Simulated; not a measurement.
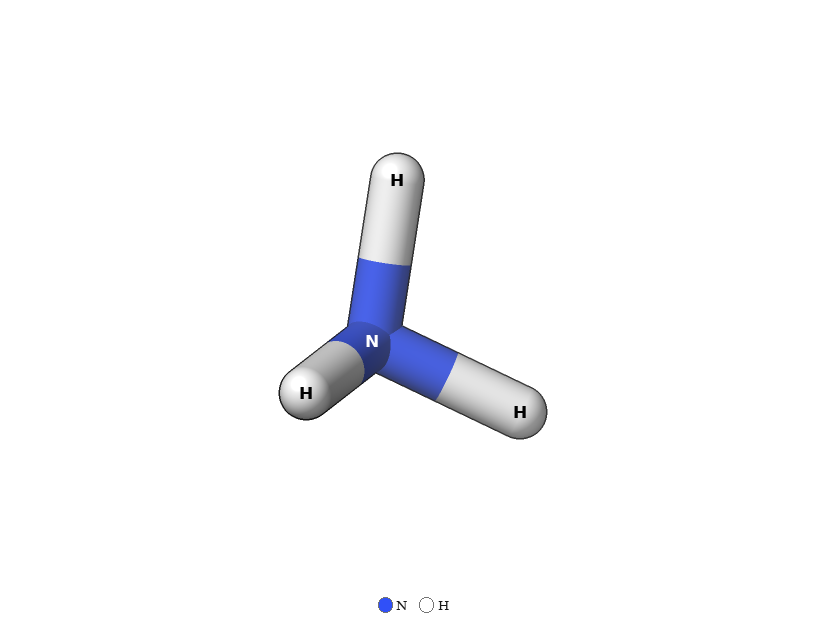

The picture shows a molecular structure as a stick model.

The geometry was computed by an optimisation with PBE0-D4/def2-TZVP.

Description:

Formula NH3. This geometry has C3v symmetry. Coordination: 1 N trigonal pyramidal.

The parts below concern this one geometry. Atoms keep their numbers from picture to picture.

Shape

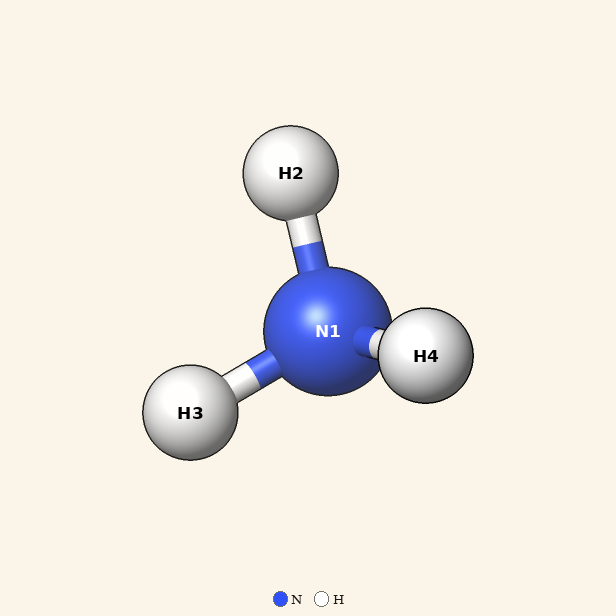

Numbered structure.

List the bonds and their lengths.

```csv
bond,length (Å)
N1–H2,1.013
N1–H3,1.013
N1–H4,1.013
```

Thermal motion

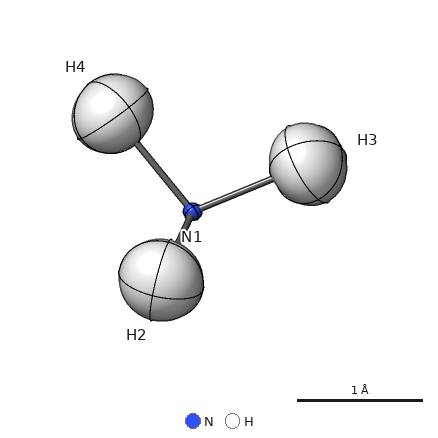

Displacement ellipsoids at the 50 % level, enlarged 3 times, from the internal vibrations of the free molecule (harmonic, no overall translation or rotation; no half-axis is drawn under 0.075 Å). Vibrations computed with RKS PBE0-D4/def2-TZVP. Temperature: 298 K.

**Which atom has the largest mean-square displacement?**

H2, H3, H4, with U_eq = 0.0051 Å².

Give the displacement parameters, one line for each set of equivalent atoms.

```
      atom  U_eq (Å²)   rms amplitudes (Å)
        N1    0.00011  0.008, 0.008, 0.014
H2, H3, H4     0.0051  0.066, 0.074, 0.074
```

Electronic properties

Level of theory: RKS PBE0-D4/def2-TZVP.

**Give the harmonic zero-point energy at this level.**

90.5 kJ/mol.

**Estimate the dipole moment.**

1.69 D.

Charges

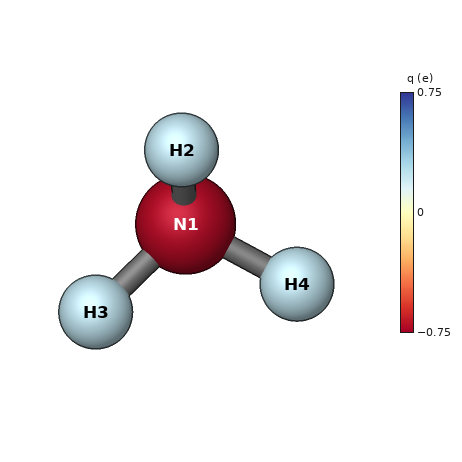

Atoms are coloured by their Mulliken charges. Level of theory: RKS PBE0-D4/def2-TZVP.

List the Mulliken charges.

```json
{"atom": "N1", "value (e)": "−0.70"}
{"atom": "H2", "value (e)": "0.23"}
{"atom": "H3", "value (e)": "0.23"}
{"atom": "H4", "value (e)": "0.23"}
```

Mulliken values depend strongly on the basis set and can even reverse the polarity of a bond.

Wall time of the runs with 4 atoms in the input: PBE0-D4/def2-TZVP relaxation, 0.75 s; PBE0-D4/def2-TZVP vibrational analysis, 2.4 s. They ran on 4 threads of Arm Neoverse V1. Launch command: `dft run in.yaml --threads 4 --pin off --events-out ev --progress --plain --max-ram 9574MiB`. The times give a sense of scale, and aren't a controlled comparison. The hosts were shared with other jobs. The program was a development build.
